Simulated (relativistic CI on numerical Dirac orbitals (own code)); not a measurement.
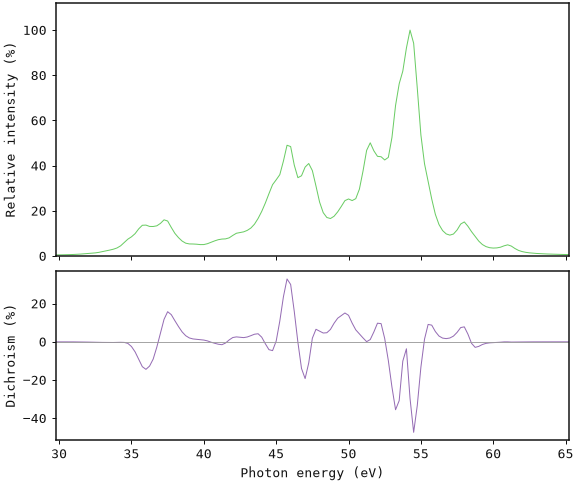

Computed core-level spectrum (absorption) of an ion of charge +4 in a field of D3d symmetry with 10Dq = 50,350, Dσ = 860, Dτ = 220 cm⁻¹. Multiplet model: relativistic Dirac–Coulomb–Breit theory, one configuration a step, Slater integrals scaled by 1, 10 K, Voigt broadening (Lorentzian 1 eV, Gaussian 0.3 eV full widths), computed with a radial Dirac CI code. Dichroism is for the ground state at zero temperature, magnetised by an exchange field of 10 meV on Sz.

Identify the element and the shell or line.

O₂,₃ X-ray absorption of Ta⁴⁺ (tantalum, Z = 73), initial configuration [Xe] 4f¹⁴ 5d. The main maxima lie at 35.9 eV (14), 37.3 eV (16), 45.9 eV (49), 47.2 eV (41), 50.0 eV (25), 51.5 eV (50), 54.3 eV (100) and 58.0 eV (15), heights in % of the largest; the centroid is at 49.6 eV. The ground state has S = 0.50. The circular dichroism (Δm = −1 less Δm = +1) is largest at 54.5 eV, −47 % of the isotropic maximum. The magnetised ground state has ⟨Lz⟩ = 0.04 and ⟨Sz⟩ = −0.41.

Known limits: free-ion energies, so absolute edge positions are off by a few eV from solids; core and valence shell share one n, so the strongest features autoionise and are far broader and can lie several eV off in experiment.
